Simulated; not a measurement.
# SnSe: from a guess to a relaxed structure, part 2 of 4

The task: take a trial cell of SnSe to zero force and stress, then test the end with a random kick.

DFT PBE, scalar-relativistic, plane waves, PAW.

## Step 4: Relaxation on the finer mesh

The end of the coarse run is made exact in the group found at a tolerance of 0.06 Å and reduced to its primitive cell.

The input, input.yaml:

```yaml
crystal:
  lattice:
    - [-2.1374417381, 2.1374417381, 3.0303346635]
    - [2.1374417381, -2.1374417381, 3.0303346635]
    - [2.1374417381, 2.1374417381, -3.0303346635]
  atoms:
    - { symbol: Sn, position: [0.2578476258, 0.2578476258, 0.0] }
    - { symbol: Se, position: [0.7421523742, 0.7421523742, 0.0] }
basis:
  ecutwfc: 420
kpoints:
  mp_grid: { grid: [12, 12, 12] }
hamiltonian:
  xc: pbe
scf:
  occupations: { method: gaussian, width: 0.02 }
output:
  forces: true
  stress: true
  eigenvalues: true
  write_density: true
  write_potential: true
  elf: true
  volumetric_format: npy
relax:
  adjacent_minimum: "off"
  f_tol: 0.01
  max_steps: 80
  cell: { stress_tol: 0.05 }
```

Command:

```
dft run input.yaml --threads 1 --pin off --max-ram 2560MiB --backend cpu --events-out ev --progress --plain --runs-dir out
```

What it wrote:

```text
Warning: RAYON_NUM_THREADS=1 ignored (pool sized by the plan → 1); use --threads N
Engine: dft, aarch64-unknown-linux-gnu
Pseudopotentials: kind: paw
Pseudopotential: Sn, paw, valence charge 14, recommended cutoff 420 eV (normal), Sn.paw
Pseudopotential: Se, paw, valence charge 16, recommended cutoff 420 eV (normal), Se.paw
Functional definition: PBE
  parameter kappa = 0.804
  parameter beta = 0.06672455060314922
  exchange = pbe_x(kappa = kappa, mu = beta*pi^2/3)
  correlation = pbe_c(beta = beta)
Crystal: 2 atoms, lattice volume = 55.378 Å³
Basis set: ecut = 420 eV, 1067 PW (Γ), exchange–correlation on 60×60×60 points (8 copies of the dense FFT grid, shifted against one another)
Bands: 19, of which v1, the nominal top of the filled ones, is band 15 counted from 1 (14 counted from 0)
Symmetry: 8 space group operations
Space group: I4mm (ITA 107), of the structure as read, at distance tolerance 3.8e-5 Å
k-points: 163 of 1728 (time reversal used)
Non-local potential: Sn, projectors of the file, l = 0: 2, l = 1: 2, l = 2: 2, l = 3: 2
Non-local potential: Se, projectors of the file, l = 0: 2, l = 1: 2, l = 2: 3, l = 3: 1
PAW form: soft (Blöchl's): semilocal exchange-correlation on the pseudo side does not see the compensation charge
PAW one-centre angular grid: Sn, 590 points (default); XC on 64 Gauss nodes
PAW one-centre angular grid: Se, 590 points (default); XC on 64 Gauss nodes
Initial density: superposition of atomic densities (neutral atoms: chi_scale 0, normalization atom), corrected by the library's trained network
Initial wavefunctions: pseudopotential atomic-orbital guess
Functional: x = pbe(κ = 0.804, μ = 0.2195149727645171), c = pbe(β = 0.06672455060314922)
SCF iter   1: F=—  HF=-11494.158498 eV  |F-HF|=—  |Δ(HF+E_count)|=         —  Δρ=6.01e-4  dr2=1.82e-4  ethr=1.77e-3  ⟨swp⟩=6.1  Hψ=15427  notcnv=0
preconditioner: auto → none  [insulator: Δε(μ)=0.416 eV  Ē_g=17.352 eV  σ=0.020 eV  W_gap=1.00  n_scr=14 (ndim 8)  ℏωp=22.3 eV  f_vac=0.016  D(μ)=0.00/eV (n_scr^D=0)  ε∞_Penn≈2.7]
SCF iter   2: F=—  HF=-11494.157542 eV  |F-HF|=—  |Δ(HF+E_count)|=   9.56e-4  Δρ=4.20e-4  dr2=5.54e-5  ethr=6.08e-7  ⟨swp⟩=2.9  Hψ=7296  notcnv=0
SCF iter   3: F=—  HF=-11494.157553 eV  |F-HF|=—  |Δ(HF+E_count)|=   1.08e-5  Δρ=2.09e-4  dr2=1.26e-5  ethr=1.85e-7  ⟨swp⟩=2.0  Hψ=5542  notcnv=0
SCF iter   4: F=—  HF=-11494.157576 eV  |F-HF|=—  |Δ(HF+E_count)|=   2.34e-5  Δρ=7.52e-5  dr2=3.20e-6  ethr=4.20e-8  ⟨swp⟩=2.0  Hψ=5542  notcnv=0
SCF iter   5: F=—  HF=-11494.157574 eV  |F-HF|=—  |Δ(HF+E_count)|=   1.64e-6  Δρ=3.57e-5  dr2=6.87e-7  ethr=1.07e-8  ⟨swp⟩=2.0  Hψ=4439  notcnv=0
SCF iter   6: F=-11494.157574 eV  HF=-11494.157574 eV  |F-HF|=3.01e-8  |Δ(HF+E_count)|=   4.99e-7  Δρ=6.63e-6  dr2=2.66e-8  ethr=3.33e-10  ⟨swp⟩=6.6  Hψ=19880  notcnv=0
SCF 1 converged in 6 iterations: F = -11494.157574 eV  dr2 = 2.66e-8
relax step   1: F+E_penalty+E_count = -11494.15757394 eV  Δ(F+E_penalty+E_count) = +0.000e0 eV  max|allowed force component| = 2.378e-3 eV/Å  Δτ_max = 0.0000 Å  P = +0.417 GPa  Ω = 55.378 Å³  (6 SCF iters, dr2 threshold 1.00e-7 eV, accepted)
Crystal: 2 atoms, lattice volume = 56.033 Å³
Initial density: handed on by an earlier stage of this run
Initial wavefunctions: those handed on with the density
iter 1 solved again at ethr=1.32e-6 eV; its pass at ethr=3.10e-3 eV (dr2=3.96e-4 eV) is discarded
SCF iter   1: F=—  HF=-11494.158101 eV  |F-HF|=—  |Δ(HF+E_count)|=         —  Δρ=4.40e-4  dr2=2.43e-4  ethr=1.32e-6  ⟨swp⟩=2.0  Hψ=17904  notcnv=0
preconditioner: auto → none  [insulator: Δε(μ)=0.414 eV  Ē_g=17.309 eV  σ=0.020 eV  W_gap=1.00  n_scr=14 (ndim 8)  ℏωp=22.2 eV  f_vac=0.020  D(μ)=0.00/eV (n_scr^D=0)  ε∞_Penn≈2.6]
SCF iter   2: F=—  HF=-11494.158042 eV  |F-HF|=—  |Δ(HF+E_count)|=   5.87e-5  Δρ=2.05e-4  dr2=3.85e-5  ethr=8.11e-7  ⟨swp⟩=2.0  Hψ=3871  notcnv=0
SCF iter   3: F=—  HF=-11494.158033 eV  |F-HF|=—  |Δ(HF+E_count)|=   8.99e-6  Δρ=7.72e-5  dr2=4.13e-6  ethr=1.28e-7  ⟨swp⟩=2.4  Hψ=5168  notcnv=0
SCF iter   4: F=-11494.158034 eV  HF=-11494.158034 eV  |F-HF|=2.67e-8  |Δ(HF+E_count)|=   8.51e-7  Δρ=1.52e-5  dr2=1.76e-7  ethr=6.67e-10  ⟨swp⟩=7.1  Hψ=20486  notcnv=0
SCF 2 converged in 4 iterations: F = -11494.158034 eV  dr2 = 1.76e-7
relax step   2: F+E_penalty+E_count = -11494.15803432 eV  Δ(F+E_penalty+E_count) = -4.604e-4 eV  max|allowed force component| = 1.223e-2 eV/Å  Δτ_max = 0.0011 Å  P = -0.150 GPa  Ω = 56.033 Å³  energy of the carried Pulay correction = -9.020e-5 eV  (4 SCF iters, dr2 threshold 2.00e-7 eV, accepted)
Crystal: 2 atoms, lattice volume = 55.870 Å³
iter 1 solved again at ethr=9.04e-8 eV; its pass at ethr=3.10e-3 eV (dr2=2.71e-5 eV) is discarded
SCF iter   1: F=—  HF=-11494.158160 eV  |F-HF|=—  |Δ(HF+E_count)|=         —  Δρ=1.24e-4  dr2=1.73e-5  ethr=9.04e-8  ⟨swp⟩=2.0  Hψ=17399  notcnv=0
preconditioner: auto → none  [insulator: Δε(μ)=0.417 eV  Ē_g=17.327 eV  σ=0.020 eV  W_gap=1.00  n_scr=14 (ndim 8)  ℏωp=22.2 eV  f_vac=0.018  D(μ)=0.00/eV (n_scr^D=0)  ε∞_Penn≈2.6]
SCF iter   2: F=—  HF=-11494.158155 eV  |F-HF|=—  |Δ(HF+E_count)|=   4.30e-6  Δρ=5.82e-5  dr2=2.71e-6  ethr=5.78e-8  ⟨swp⟩=2.0  Hψ=3876  notcnv=0
SCF iter   3: F=—  HF=-11494.158154 eV  |F-HF|=—  |Δ(HF+E_count)|=   7.55e-7  Δρ=2.30e-5  dr2=2.66e-7  ethr=9.04e-9  ⟨swp⟩=2.3  Hψ=5232  notcnv=0
SCF iter   4: F=-11494.158154 eV  HF=-11494.158155 eV  |F-HF|=2.61e-9  |Δ(HF+E_count)|=   1.26e-8  Δρ=3.93e-6  dr2=8.43e-9  ethr=1.94e-10  ⟨swp⟩=9.0  Hψ=20578  notcnv=0
SCF 3 converged in 4 iterations: F = -11494.158154 eV  dr2 = 8.43e-9
relax step   3: F+E_penalty+E_count = -11494.15815450 eV  Δ(F+E_penalty+E_count) = -1.202e-4 eV  max|allowed force component| = 9.476e-3 eV/Å  Δτ_max = 0.0008 Å  P = -0.007 GPa  Ω = 55.870 Å³  energy of the carried Pulay correction = -6.791e-5 eV  (4 SCF iters, dr2 threshold 5.83e-8 eV, accepted)
Crystal: 2 atoms, lattice volume = 55.854 Å³
iter 1 solved again at ethr=1.08e-8 eV; its pass at ethr=3.10e-3 eV (dr2=3.24e-6 eV) is discarded
SCF iter   1: F=—  HF=-11494.158182 eV  |F-HF|=—  |Δ(HF+E_count)|=         —  Δρ=9.04e-5  dr2=3.11e-6  ethr=1.08e-8  ⟨swp⟩=2.3  Hψ=17278  notcnv=0
preconditioner: auto → none  [insulator: Δε(μ)=0.419 eV  Ē_g=17.327 eV  σ=0.020 eV  W_gap=1.00  n_scr=14 (ndim 8)  ℏωp=22.2 eV  f_vac=0.019  D(μ)=0.00/eV (n_scr^D=0)  ε∞_Penn≈2.6]
SCF iter   2: F=—  HF=-11494.158182 eV  |F-HF|=—  |Δ(HF+E_count)|=   3.60e-7  Δρ=3.94e-5  dr2=5.82e-7  ethr=1.04e-8  ⟨swp⟩=2.2  Hψ=4138  notcnv=0
SCF iter   3: F=—  HF=-11494.158182 eV  |F-HF|=—  |Δ(HF+E_count)|=   7.77e-8  Δρ=1.40e-5  dr2=1.62e-7  ethr=1.94e-9  ⟨swp⟩=2.8  Hψ=5098  notcnv=0
SCF iter   4: F=—  HF=-11494.158182 eV  |F-HF|=—  |Δ(HF+E_count)|=   3.28e-8  Δρ=3.15e-6  dr2=2.76e-9  ethr=5.38e-10  ⟨swp⟩=2.3  Hψ=4437  notcnv=0
SCF iter   5: F=—  HF=-11494.158182 eV  |F-HF|=—  |Δ(HF+E_count)|=   1.77e-9  Δρ=1.04e-6  dr2=2.20e-10  ethr=9.21e-12  ⟨swp⟩=2.0  Hψ=5131  notcnv=0
SCF iter   6: F=-11494.158182 eV  HF=-11494.158182 eV  |F-HF|=1.82e-12  |Δ(HF+E_count)|=  1.78e-10  Δρ=1.06e-7  dr2=3.94e-12  ethr=1.00e-12  ⟨swp⟩=4.1  Hψ=15170  notcnv=0
SCF 4 converged in 6 iterations: F = -11494.158182 eV  dr2 = 3.94e-12
relax step   4: F+E_penalty+E_count = -11494.15818171 eV  Δ(F+E_penalty+E_count) = -2.721e-5 eV  max|allowed force component| = 8.840e-3 eV/Å  Δτ_max = 0.0014 Å  P = +0.015 GPa  Ω = 55.854 Å³  energy of the carried Pulay correction = -6.571e-5 eV  (6 SCF iters, accepted)
Crystal: 2 atoms, lattice volume = 55.834 Å³
iter 1 solved again at ethr=1.06e-6 eV; its pass at ethr=3.10e-3 eV (dr2=3.19e-4 eV) is discarded
SCF iter   1: F=—  HF=-11494.158368 eV  |F-HF|=—  |Δ(HF+E_count)|=         —  Δρ=9.73e-4  dr2=3.24e-4  ethr=1.06e-6  ⟨swp⟩=2.6  Hψ=17843  notcnv=0
preconditioner: auto → none  [insulator: Δε(μ)=0.449 eV  Ē_g=17.334 eV  σ=0.020 eV  W_gap=1.00  n_scr=14 (ndim 8)  ℏωp=22.2 eV  f_vac=0.018  D(μ)=0.00/eV (n_scr^D=0)  ε∞_Penn≈2.6]
SCF iter   2: F=—  HF=-11494.158332 eV  |F-HF|=—  |Δ(HF+E_count)|=   3.60e-5  Δρ=4.17e-4  dr2=6.19e-5  ethr=1.06e-6  ⟨swp⟩=2.5  Hψ=4923  notcnv=0
SCF iter   3: F=—  HF=-11494.158339 eV  |F-HF|=—  |Δ(HF+E_count)|=   7.39e-6  Δρ=1.31e-4  dr2=1.54e-5  ethr=2.06e-7  ⟨swp⟩=2.9  Hψ=5197  notcnv=0
SCF iter   4: F=—  HF=-11494.158335 eV  |F-HF|=—  |Δ(HF+E_count)|=   4.37e-6  Δρ=3.10e-5  dr2=3.18e-7  ethr=5.15e-8  ⟨swp⟩=2.3  Hψ=4446  notcnv=0
SCF iter   5: F=—  HF=-11494.158335 eV  |F-HF|=—  |Δ(HF+E_count)|=   6.25e-7  Δρ=1.09e-5  dr2=2.60e-8  ethr=1.06e-9  ⟨swp⟩=2.3  Hψ=5398  notcnv=0
SCF iter   6: F=—  HF=-11494.158335 eV  |F-HF|=—  |Δ(HF+E_count)|=   2.04e-8  Δρ=1.37e-6  dr2=6.03e-10  ethr=8.66e-11  ⟨swp⟩=2.0  Hψ=5542  notcnv=0
SCF iter   7: F=—  HF=-11494.158335 eV  |F-HF|=—  |Δ(HF+E_count)|=  9.46e-11  Δρ=3.74e-7  dr2=3.00e-11  ethr=2.01e-12  ⟨swp⟩=2.0  Hψ=5542  notcnv=0
SCF iter   8: F=-11494.158335 eV  HF=-11494.158335 eV  |F-HF|=1.82e-12  |Δ(HF+E_count)|=  1.82e-12  Δρ=5.26e-8  dr2=2.02e-12  ethr=1.00e-12  ⟨swp⟩=5.8  Hψ=13376  notcnv=0
SCF 5 converged in 8 iterations: F = -11494.158335 eV  dr2 = 2.02e-12
relax step   5: F+E_penalty+E_count = -11494.15833533 eV  Δ(F+E_penalty+E_count) = -1.536e-4 eV  max|allowed force component| = 2.074e-4 eV/Å  Δτ_max = 0.0157 Å  P = +0.133 GPa  Ω = 55.834 Å³  energy of the carried Pulay correction = -6.294e-5 eV  (8 SCF iters, accepted)
Crystal: 2 atoms, lattice volume = 56.013 Å³
iter 1 solved again at ethr=1.36e-7 eV; its pass at ethr=3.10e-3 eV (dr2=4.08e-5 eV) is discarded
SCF iter   1: F=—  HF=-11494.158401 eV  |F-HF|=—  |Δ(HF+E_count)|=         —  Δρ=2.97e-4  dr2=3.26e-5  ethr=1.36e-7  ⟨swp⟩=2.4  Hψ=18010  notcnv=0
preconditioner: auto → none  [insulator: Δε(μ)=0.459 eV  Ē_g=17.321 eV  σ=0.020 eV  W_gap=1.00  n_scr=14 (ndim 8)  ℏωp=22.2 eV  f_vac=0.019  D(μ)=0.00/eV (n_scr^D=0)  ε∞_Penn≈2.6]
SCF iter   2: F=—  HF=-11494.158396 eV  |F-HF|=—  |Δ(HF+E_count)|=   4.77e-6  Δρ=1.27e-4  dr2=6.28e-6  ethr=1.09e-7  ⟨swp⟩=2.3  Hψ=4283  notcnv=0
SCF iter   3: F=—  HF=-11494.158397 eV  |F-HF|=—  |Δ(HF+E_count)|=   5.55e-7  Δρ=4.61e-5  dr2=1.47e-6  ethr=2.09e-8  ⟨swp⟩=2.4  Hψ=5082  notcnv=0
SCF iter   4: F=-11494.158397 eV  HF=-11494.158397 eV  |F-HF|=1.60e-8  |Δ(HF+E_count)|=   1.72e-7  Δρ=1.00e-5  dr2=3.12e-8  ethr=1.91e-10  ⟨swp⟩=6.7  Hψ=20041  notcnv=0
SCF 6 converged in 4 iterations: F = -11494.158397 eV  dr2 = 3.12e-8
relax step   6: F+E_penalty+E_count = -11494.15839667 eV  Δ(F+E_penalty+E_count) = -6.134e-5 eV  max|allowed force component| = 1.676e-5 eV/Å  Δτ_max = 0.0048 Å  P = +0.015 GPa  Ω = 56.013 Å³  energy of the carried Pulay correction = -8.760e-5 eV  (4 SCF iters, dr2 threshold 5.73e-8 eV, accepted)
Initial wavefunctions: pseudopotential atomic-orbital guess (no wavefunctions were taken with the density)
iter 1 solved again at ethr=8.32e-8 eV; its pass at ethr=3.10e-3 eV (dr2=2.50e-5 eV) is discarded
SCF iter   1: F=—  HF=-11494.157727 eV  |F-HF|=—  |Δ(HF+E_count)|=         —  Δρ=2.96e-4  dr2=1.04e-6  ethr=8.32e-8  ⟨swp⟩=3.0  Hψ=24173  notcnv=0
preconditioner: auto → none  [insulator: Δε(μ)=0.459 eV  Ē_g=17.322 eV  σ=0.020 eV  W_gap=1.00  n_scr=14 (ndim 8)  ℏωp=22.2 eV  f_vac=0.019  D(μ)=0.00/eV (n_scr^D=0)  ε∞_Penn≈2.6]
SCF iter   2: F=—  HF=-11494.158294 eV  |F-HF|=—  |Δ(HF+E_count)|=   5.67e-4  Δρ=1.48e-4  dr2=2.72e-7  ethr=3.47e-9  ⟨swp⟩=2.0  Hψ=3754  notcnv=0
SCF iter   3: F=—  HF=-11494.158483 eV  |F-HF|=—  |Δ(HF+E_count)|=   1.89e-4  Δρ=9.15e-6  dr2=5.94e-8  ethr=9.05e-10  ⟨swp⟩=2.0  Hψ=3895  notcnv=0
SCF iter   4: F=—  HF=-11494.158483 eV  |F-HF|=—  |Δ(HF+E_count)|=   2.16e-7  Δρ=1.60e-6  dr2=3.57e-10  ethr=1.98e-10  ⟨swp⟩=2.0  Hψ=3851  notcnv=0
SCF iter   5: F=—  HF=-11494.158483 eV  |F-HF|=—  |Δ(HF+E_count)|=   1.70e-8  Δρ=2.34e-7  dr2=2.48e-11  ethr=1.19e-12  ⟨swp⟩=2.0  Hψ=5542  notcnv=0
SCF iter   6: F=-11494.158483 eV  HF=-11494.158483 eV  |F-HF|=1.46e-11  |Δ(HF+E_count)|=  5.28e-11  Δρ=8.20e-8  dr2=4.00e-12  ethr=1.00e-12  ⟨swp⟩=5.9  Hψ=12816  notcnv=0
SCF 7 converged in 6 iterations: F = -11494.158483 eV  dr2 = 4.00e-12
relax step   7: F+E_penalty+E_count = -11494.15848289 eV  Δ(F+E_penalty+E_count) = -8.622e-5 eV  max|allowed force component| = 7.804e-5 eV/Å  Δτ_max = 0.0000 Å  P = +0.015 GPa  Ω = 56.013 Å³  stress off target by 3.40e-2 GPa  SCF on the basis re-selected at this cell (its energy is not comparable with the rows above)  (6 SCF iters)
basis re-selected at this cell: Δ(F+E_penalty+E_count) = -8.622e-5 eV, ΔP = +0.000 GPa vs the last step (what re-selecting the basis moved, of the pressure what is left beyond the Pulay correction that the steps carried, after the strain that the cell walked since its last selection, with what the two solves' SCF thresholds leave and, on support functions, any second-order correction that the steps lacked; it is no measure of the basis error at this ecutwfc). This SCF's stress stands 3.40e-2 GPa from its target on what of the cell is left free (relax.cell.stress_tol is 5.00e-2 GPa) and its largest allowed force component is 7.80e-5 eV/Å (relax.f_tol is 1.00e-2 eV/Å): within both
SCF converged after 6 iterations
Free energy (F): -11494.158483 eV
Harris-Foulkes:  -11494.158483 eV  (|F-HF|=1.46e-11)
Internal energy: -11494.158483 eV  (E = F + TS)
E sigma→0 (E₀):  -11494.158483 eV
Fermi energy:    8.892346 eV
--- Per-component energies (eV) ---
  E_band       = -486.243900
  E_kinetic    = 302.700503
  E_local      = -3372.736848  (includes V_loc(G=0)·N_el)
  E_nonlocal   = -628.586000
  E_hartree    = 1768.598604
  E_xc         = -487.387754
  E_vxc        = -194.535555  (∫ρ·V_xc dr)
  E_paw        = -6043.859585  (= ΣΔE_a)
  E_vpaw       = -130.282691  (= ΣTr[D̂ρ^β])
  E_aug_tail   = -0.000582  (compensation charges beyond the density's cutoff)
  E_ewald      = -3032.886821
  E_smearing   = -0.000000  (= −TS)
  E_closure    = -0.000000  (closes the sum)
  Σ components = -11494.158483   (vs F -11494.158483, Δ=0.00e0)
--- Forces (eV/Å), atoms counted from 1 ---
  atom   1  Sn     0.00000000    -0.00000000     0.00007817
  atom   2  Se    -0.00000000     0.00000000    -0.00007792
  max |Σ_I F_I| component: 2.55e-7 eV/Å
--- Stress (GPa, compression-positive) ---
        0.005190       0.000000       0.000000
        0.000000       0.005190      -0.000000
        0.000000      -0.000000       0.033998
  P = ⅓ Tr σ = 0.0148 GPa (0.148 kbar)
--- Band table (eV; the first three rows and the last of 163) ---
  k-point 0: bands = ["-38.9099", "-38.9075", "-38.9075", "-38.9069", "-38.9055", "-12.9032", "-12.9004", "-12.9004", "-12.8992", "-12.8980", "-5.0111", "3.5655", "6.5647", "6.5861", "6.5861", "12.8059", "12.8059", "12.8932", "14.5910"]
  k-point 1: bands = ["-38.9099", "-38.9075", "-38.9075", "-38.9069", "-38.9055", "-12.9022", "-12.9007", "-12.9003", "-12.8993", "-12.8977", "-4.9488", "3.2574", "6.4451", "6.4712", "7.0766", "11.7809", "12.7107", "12.8419", "14.2875"]
  k-point 2: bands = ["-38.9099", "-38.9076", "-38.9075", "-38.9069", "-38.9054", "-12.9037", "-12.9018", "-12.8993", "-12.8969", "-12.8962", "-4.7705", "2.7124", "6.1446", "6.1765", "7.8512", "10.3361", "12.5869", "12.8481", "13.6629"]
  k-point 162: bands = ["-38.9099", "-38.9074", "-38.9074", "-38.9069", "-38.9055", "-12.9228", "-12.9088", "-12.8926", "-12.8848", "-12.8848", "-3.8848", "2.4562", "3.6769", "5.1926", "5.1926", "11.8312", "13.9258", "13.9258", "14.5072"]
--- Relaxed structure (6 steps of the walk, 6 accepted, 1 SCFs on fresh bases) ---
  F+E_penalty+E_count = -11494.15848289 eV   max|allowed force component| = 7.804e-5 eV/Å   (the final SCF, on the basis selected at the relaxed cell)
  cell:  # Å, volume = 56.0129 Å³
    - [-2.1441760441893076, 2.1441760441893076, 3.045838645770905]
    - [2.1441760441893076, -2.1441760441893076, 3.045838645770905]
    - [2.1441760441893076, 2.1441760441893076, -3.045838645770905]
  atoms:
    - { symbol: Sn, position: [0.26176701455413165, 0.26176701455413165, 1.5443988709215793e-18] }
    - { symbol: Se, position: [0.7382329854458685, 0.7382329854458685, 2.3122110342401696e-19] }
```

Run time: 2.1 min. Hardware: 1 thread of Arm Neoverse V1, shared host; peak memory 0.48 GiB.

The steps of the relaxation:

```
step  energy from step 1 (eV/cell)  largest force component (eV/Å)  pressure (GPa)  volume (Å³)
   1                        0.0000                          0.0024            0.42        55.38
   2                       -0.0005                          0.0122           -0.15        56.03
   3                       -0.0006                          0.0095           -0.01        55.87
   4                       -0.0006                          0.0088            0.01        55.85
   5                       -0.0008                          0.0002            0.13        55.83
   6                       -0.0008                          0.0000            0.01        56.01
   7                       -0.0009                          0.0001            0.01        56.01
```

Step 1 is the start. Step 7 repeats the geometry before it on a plane-wave basis chosen anew for that cell, so its energy need not be comparable with the rows above.

Lengths and angles in the start's conventional setting:

|  | before | after | change |
| --- | --- | --- | --- |
| a (Å) | 4.275 | 4.288 | +0.3 % |
| b (Å) | 4.275 | 4.288 | +0.3 % |
| c (Å) | 6.061 | 6.092 | +0.5 % |
| volume (Å³/atom) | 27.69 | 28.01 | +1.1 % |
| shortest distance (Å) | 2.935 | 2.902 | -1.1 % |
| space group (0.01 Å) | I4mm | I4mm | same |

Forces and stress were held to the start's 8 operations: a distortion of lower symmetry was not tested.

Axes a, b and c in the maps are those of this run's conventional cell (a, b, c = 4.288, 4.288, 6.092 Å).

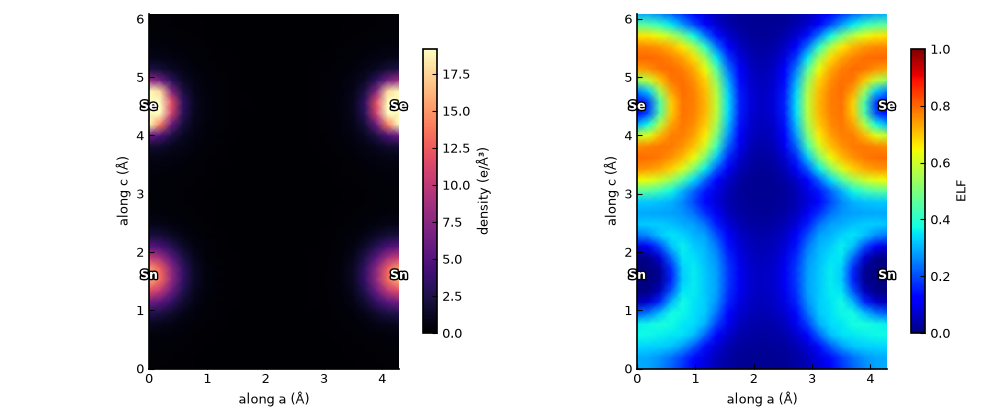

Density (left) and ELF (right) in a lattice plane of the grid's cell (edges 4.29 and 6.09 Å, at 0.000 of the third edge), which holds Sn and Se. Only atoms in the plane are labelled; the density scale stops at 19.18 e/Å³. Both are smooth fields of the valence electrons: close to the nuclei they are not physical.

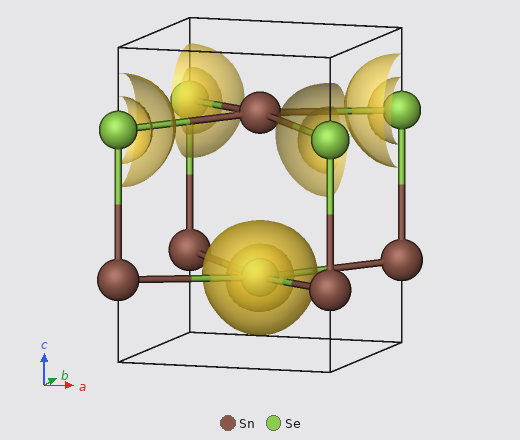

Surface of ELF = 0.74, drawn in one cell.

Outside the cores ELF peaks at 0.80 in the shell around Se, 0.9 Å from Se.

## Step 5: Kick test: the unmoved cell on a coarse mesh

The input, input.yaml:

```yaml
crystal:
  lattice:
    - [4.2883520884, 0.0, 0.0]
    - [2.1441760442, -2.1441760442, 3.0458386458]
    - [2.1441760442, -6.4325281326, -3.0458386458]
  atoms:
    - { symbol: Sn, position: [0.8691164927, 0.3926505218, 0.8691164927] }
    - { symbol: Sn, position: [0.3691164927, 0.8926505218, 0.3691164927] }
    - { symbol: Se, position: [0.6308835073, 0.1073494782, 0.6308835073] }
    - { symbol: Se, position: [0.1308835073, 0.6073494782, 0.1308835073] }
basis:
  ecutwfc: 420
kpoints:
  mp_grid: { grid: [4, 4, 4] }
hamiltonian:
  xc: pbe
scf:
  occupations: { method: gaussian, width: 0.1 }
  lower_state_search: "off"
output:
  forces: true
  stress: true
  eigenvalues: true
```

Command:

```
dft run input.yaml --threads 1 --pin off --max-ram 2560MiB --backend cpu --events-out ev --progress --plain --runs-dir out
```

What it wrote, cut to the lines that bear on the results:

```text
Warning: RAYON_NUM_THREADS=1 ignored (pool sized by the plan → 1); use --threads N
[...]
[... 4 set-up lines as earlier in the session ...]
[...]
Crystal: 4 atoms, lattice volume = 112.026 Å³
[...]
--- Forces (eV/Å), atoms counted from 1 ---
  atom   1  Sn    -0.00000000     0.02452993     0.02651992
  atom   2  Sn    -0.00000000     0.02452993     0.02651992
  atom   3  Se     0.00000000    -0.02452167    -0.02651092
  atom   4  Se     0.00000000    -0.02452167    -0.02651092
[...]
--- Stress (GPa, compression-positive) ---
       -0.670169      -0.000000      -0.000000
       -0.000000      -0.683301      -0.020319
       -0.000000      -0.020319      -0.531205
  P = ⅓ Tr σ = -0.6282 GPa (-6.282 kbar)
--- Band table (eV; the first three rows and the last of 24) ---
[...]
```

Wall time 8 s (1 thread of Arm Neoverse V1, shared host); peak memory 0.35 GiB.

The cell holds 4 atoms, 2 times the relaxed one.

(Continued in part 3 of 4.)
